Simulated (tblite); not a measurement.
**Run report: RuNH₄O₄ (charge −1), geometry relaxation**

- system: RuNH₄O₄, charge −1, SMILES [N]#[Ru-]([OH])([OH])([OH])[OH]
- method: GFN2-xTB geometry optimisation, gas phase (tblite 0.8.0)

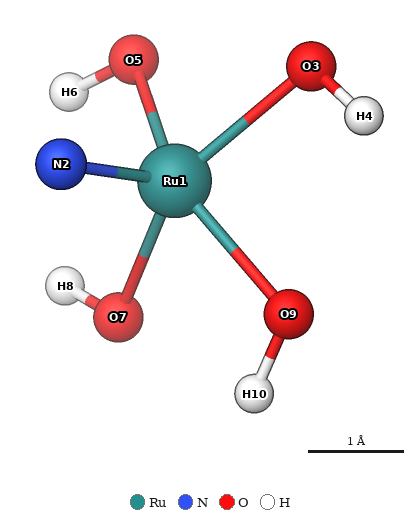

Fig. 1: The structure as given in the input (ball-and-stick view, seen at a tilt; atoms are numbered from 1 in the order of the input). Sticks mark near contacts. Bond lengths as drawn: H–O 0.95 to 0.97 Å, N–Ru 1.63 Å and O–Ru 1.95 to 2.01 Å.

The input:
```
{"job": {"xc": "GFN2-xTB", "basis": "xTB", "kind": "relax"}, "charge": -1, "multiplicity": 1}
Ru     0.238600     0.030500     0.278200
N      0.334600     0.038200     1.901300
O      2.067400     0.163300    -0.395100
H      2.363900    -0.739200    -0.484500
O     -0.023300     1.931100    -0.245200
H     -0.939800     2.222300    -0.128800
O     -1.703300    -0.212900    -0.182400
H     -2.197700     0.614800    -0.183900
O      0.389500    -1.851100    -0.294200
H     -0.521100    -2.192400    -0.288100
```

The first line tells a small driver script what to run in tblite; the rest is the geometry in Å.

Hardware: 1 CPU thread, shared host.

Launched with:
```bash
OMP_NUM_THREADS=1 python <driver script> task.json out
```

What the program printed:
```
step      E/eV     max force
  0    -667.93401    0.563
  1    -667.94071    0.340
  2    -667.94202    0.079
  3    -667.94220    0.037
  4    -667.94236    0.041
  5    -667.94248    0.049
  6    -667.94259    0.043
  7    -667.94264    0.017
  8    -667.94266    0.012
  9    -667.94268    0.018
 10    -667.94271    0.026
 11    -667.94273    0.021
 12    -667.94275    0.010
 13    -667.94275    0.009
 14    -667.94276    0.012
 15    -667.94277    0.015
 16    -667.94278    0.009
 17    -667.94278    0.005
 18    -667.94278    0.004
 19    -667.94279    0.007
 20    -667.94279    0.008
 21    -667.94279    0.005
 22    -667.94279    0.005
 23    -667.94280    0.004
 24    -667.94280    0.007
 25    -667.94280    0.006
 26    -667.94280    0.004
 27    -667.94280    0.002
```

Trajectory as extended XYZ (Å, eV, eV/Å), 12 frames, from step=0 to step=27:
```
10
Properties=species:S:1:pos:R:3:forces:R:3 step=0 energy=-667.93401
Ru    0.2386    0.0305    0.2782   -0.2190   0.0430  -0.4900
N     0.3346    0.0382    1.9013    0.0580  -0.0270   0.5110
O     2.0674    0.1633   -0.3951   -0.1690   0.5220   0.0320
H     2.3639   -0.7392   -0.4845    0.1880  -0.5290  -0.0400
O    -0.0233    1.9311   -0.2452   -0.0710   0.0540  -0.0160
H    -0.9398    2.2223   -0.1288    0.1300  -0.0650  -0.0060
O    -1.7033   -0.2129   -0.1824    0.0800  -0.0410   0.0110
H    -2.1977    0.6148   -0.1839   -0.0160   0.0230   0.0020
O     0.3895   -1.8511   -0.2942   -0.3040  -0.1010   0.0010
H    -0.5211   -2.1924   -0.2881    0.3240   0.1200  -0.0060
10
Properties=species:S:1:pos:R:3:forces:R:3 step=2 energy=-667.94202
Ru    0.2342    0.0317    0.2744   -0.0710   0.0300   0.0150
N     0.3356    0.0375    1.9064    0.0180  -0.0250   0.0320
O     2.0654    0.1692   -0.3951   -0.0080  -0.0430  -0.0220
H     2.3664   -0.7456   -0.4848    0.0030   0.0270   0.0150
O    -0.0239    1.9322   -0.2459    0.0230   0.0210  -0.0320
H    -0.9379    2.2212   -0.1288    0.0090  -0.0150   0.0060
O    -1.7020   -0.2134   -0.1823    0.0090   0.0020  -0.0030
H    -2.1978    0.6148   -0.1839    0.0030  -0.0150   0.0000
O     0.3859   -1.8523   -0.2944    0.0170   0.0240  -0.0070
H    -0.5170   -2.1909   -0.2882   -0.0030  -0.0060  -0.0040
10
Properties=species:S:1:pos:R:3:forces:R:3 step=4 energy=-667.94236
Ru    0.2314    0.0330    0.2757    0.0260  -0.0030  -0.0040
N     0.3364    0.0362    1.9075    0.0070  -0.0150   0.0280
O     2.0645    0.1682   -0.3961   -0.0380   0.0130  -0.0080
H     2.3668   -0.7452   -0.4841    0.0090  -0.0170   0.0120
O    -0.0230    1.9333   -0.2475    0.0030   0.0090  -0.0190
H    -0.9374    2.2205   -0.1285    0.0070  -0.0020   0.0010
O    -1.7017   -0.2134   -0.1825   -0.0040  -0.0040  -0.0020
H    -2.1978    0.6142   -0.1839   -0.0090  -0.0020  -0.0020
O     0.3862   -1.8511   -0.2947   -0.0140   0.0240   0.0000
H    -0.5166   -2.1910   -0.2884    0.0130  -0.0040  -0.0060
10
Properties=species:S:1:pos:R:3:forces:R:3 step=7 energy=-667.94264
Ru    0.2312    0.0340    0.2779    0.0150  -0.0070   0.0050
N     0.3379    0.0334    1.9102    0.0020   0.0000  -0.0060
O     2.0602    0.1673   -0.3982    0.0000   0.0010  -0.0070
H     2.3677   -0.7454   -0.4818   -0.0080   0.0060   0.0110
O    -0.0216    1.9351   -0.2511   -0.0010  -0.0130   0.0030
H    -0.9361    2.2197   -0.1283    0.0030   0.0080  -0.0040
O    -1.7018   -0.2137   -0.1827   -0.0030   0.0020   0.0070
H    -2.1988    0.6133   -0.1842   -0.0100  -0.0010  -0.0040
O     0.3855   -1.8473   -0.2951    0.0020   0.0020  -0.0020
H    -0.5154   -2.1917   -0.2893   -0.0010   0.0010  -0.0040
10
Properties=species:S:1:pos:R:3:forces:R:3 step=9 energy=-667.94268
Ru    0.2320    0.0337    0.2782   -0.0170   0.0040  -0.0020
N     0.3382    0.0331    1.9104    0.0060   0.0000   0.0010
O     2.0597    0.1675   -0.3989    0.0060   0.0040  -0.0050
H     2.3673   -0.7452   -0.4809   -0.0040   0.0000   0.0080
O    -0.0215    1.9345   -0.2513    0.0020  -0.0080   0.0030
H    -0.9357    2.2201   -0.1285    0.0060   0.0040  -0.0030
O    -1.7020   -0.2136   -0.1823    0.0000   0.0010   0.0080
H    -2.1996    0.6131   -0.1845   -0.0050  -0.0030  -0.0030
O     0.3855   -1.8468   -0.2952    0.0050  -0.0060  -0.0040
H    -0.5152   -2.1917   -0.2896    0.0010   0.0040  -0.0030
10
Properties=species:S:1:pos:R:3:forces:R:3 step=12 energy=-667.94275
Ru    0.2317    0.0337    0.2788   -0.0060   0.0020  -0.0040
N     0.3398    0.0324    1.9108    0.0060   0.0010   0.0000
O     2.0591    0.1683   -0.4008   -0.0030   0.0010   0.0060
H     2.3663   -0.7449   -0.4778    0.0020  -0.0010   0.0010
O    -0.0209    1.9325   -0.2516    0.0030   0.0090  -0.0010
H    -0.9341    2.2214   -0.1293    0.0010   0.0000  -0.0020
O    -1.7025   -0.2134   -0.1804   -0.0050  -0.0050   0.0040
H    -2.2018    0.6124   -0.1854    0.0010  -0.0020   0.0000
O     0.3860   -1.8465   -0.2960    0.0010  -0.0060  -0.0010
H    -0.5148   -2.1912   -0.2909    0.0000   0.0020  -0.0040
10
Properties=species:S:1:pos:R:3:forces:R:3 step=14 energy=-667.94276
Ru    0.2311    0.0339    0.2787    0.0110  -0.0050   0.0000
N     0.3405    0.0323    1.9108    0.0020   0.0020  -0.0060
O     2.0588    0.1684   -0.4009   -0.0040  -0.0020   0.0060
H     2.3662   -0.7449   -0.4770    0.0000   0.0030   0.0010
O    -0.0205    1.9327   -0.2517    0.0010   0.0060  -0.0010
H    -0.9337    2.2217   -0.1296   -0.0010   0.0020  -0.0020
O    -1.7030   -0.2137   -0.1797   -0.0050  -0.0040   0.0030
H    -2.2021    0.6121   -0.1856    0.0000   0.0000   0.0010
O     0.3862   -1.8468   -0.2962   -0.0010   0.0010   0.0010
H    -0.5147   -2.1910   -0.2914   -0.0020  -0.0010  -0.0040
10
Properties=species:S:1:pos:R:3:forces:R:3 step=17 energy=-667.94278
Ru    0.2312    0.0337    0.2784    0.0010  -0.0010   0.0000
N     0.3419    0.0324    1.9103    0.0000   0.0010  -0.0010
O     2.0582    0.1685   -0.4003    0.0020  -0.0010   0.0010
H     2.3660   -0.7446   -0.4757    0.0020   0.0000   0.0010
O    -0.0199    1.9334   -0.2519   -0.0010  -0.0020  -0.0010
H    -0.9331    2.2223   -0.1302   -0.0010   0.0010  -0.0010
O    -1.7042   -0.2146   -0.1783    0.0020   0.0000   0.0010
H    -2.2027    0.6116   -0.1857    0.0000  -0.0010   0.0020
O     0.3863   -1.8473   -0.2965   -0.0030   0.0040   0.0000
H    -0.5149   -2.1908   -0.2926   -0.0010  -0.0010  -0.0020
10
Properties=species:S:1:pos:R:3:forces:R:3 step=19 energy=-667.94279
Ru    0.2314    0.0336    0.2784   -0.0060   0.0040  -0.0010
N     0.3421    0.0325    1.9102    0.0000   0.0010   0.0030
O     2.0582    0.1685   -0.4002    0.0030   0.0010   0.0000
H     2.3661   -0.7446   -0.4754    0.0030  -0.0020   0.0000
O    -0.0199    1.9333   -0.2520   -0.0010  -0.0010  -0.0010
H    -0.9331    2.2225   -0.1304    0.0000   0.0000  -0.0010
O    -1.7042   -0.2147   -0.1780    0.0020   0.0000   0.0010
H    -2.2028    0.6114   -0.1856    0.0010  -0.0020   0.0020
O     0.3861   -1.8470   -0.2966   -0.0020   0.0000  -0.0010
H    -0.5150   -2.1909   -0.2930   -0.0010   0.0000  -0.0020
10
Properties=species:S:1:pos:R:3:forces:R:3 step=22 energy=-667.94279
Ru    0.2311    0.0337    0.2784    0.0000   0.0010   0.0010
N     0.3426    0.0330    1.9101   -0.0010   0.0010   0.0030
O     2.0587    0.1684   -0.3996    0.0010   0.0000   0.0000
H     2.3668   -0.7447   -0.4747    0.0010  -0.0010   0.0010
O    -0.0201    1.9331   -0.2524    0.0000   0.0010  -0.0020
H    -0.9331    2.2231   -0.1309   -0.0010  -0.0010   0.0000
O    -1.7041   -0.2152   -0.1770    0.0000   0.0000  -0.0010
H    -2.2029    0.6107   -0.1851    0.0000   0.0000   0.0020
O     0.3853   -1.8464   -0.2969    0.0010  -0.0040  -0.0030
H    -0.5155   -2.1910   -0.2942   -0.0010   0.0030   0.0000
10
Properties=species:S:1:pos:R:3:forces:R:3 step=24 energy=-667.94280
Ru    0.2310    0.0339    0.2785    0.0050  -0.0040   0.0020
N     0.3428    0.0332    1.9103   -0.0010   0.0010  -0.0010
O     2.0589    0.1683   -0.3995    0.0000  -0.0010   0.0000
H     2.3672   -0.7447   -0.4744    0.0000   0.0010   0.0010
O    -0.0202    1.9332   -0.2528    0.0000   0.0000  -0.0020
H    -0.9331    2.2232   -0.1312   -0.0010  -0.0010   0.0000
O    -1.7041   -0.2154   -0.1767    0.0000   0.0010  -0.0010
H    -2.2030    0.6105   -0.1847   -0.0010   0.0010   0.0020
O     0.3851   -1.8465   -0.2973    0.0010   0.0000  -0.0010
H    -0.5158   -2.1909   -0.2947   -0.0010   0.0020   0.0000
10
Properties=species:S:1:pos:R:3:forces:R:3 step=27 energy=-667.94280
Ru    0.2314    0.0337    0.2787   -0.0010   0.0000  -0.0020
N     0.3428    0.0336    1.9105    0.0000  -0.0010  -0.0020
O     2.0593    0.1682   -0.3992   -0.0010   0.0000   0.0010
H     2.3677   -0.7448   -0.4738    0.0000   0.0000   0.0010
O    -0.0204    1.9331   -0.2535    0.0010  -0.0020   0.0000
H    -0.9333    2.2232   -0.1315    0.0000  -0.0020   0.0000
O    -1.7040   -0.2155   -0.1763    0.0000   0.0000   0.0000
H    -2.2032    0.6102   -0.1839    0.0000   0.0000   0.0020
O     0.3849   -1.8467   -0.2980    0.0000   0.0020   0.0010
H    -0.5163   -2.1904   -0.2955    0.0000   0.0020   0.0000
```

Key numbers:

```tsv
quantity	value
outcome	converged
total energy	−667.9428 eV
peak memory	0.17 GiB
```

Timing: the GFN2-xTB geometry optimisation behind this (10 atoms in its input) needed 0.15 s (wall time) on one thread of Arm Neoverse V1. The machine was shared with other jobs, which can slow a run.
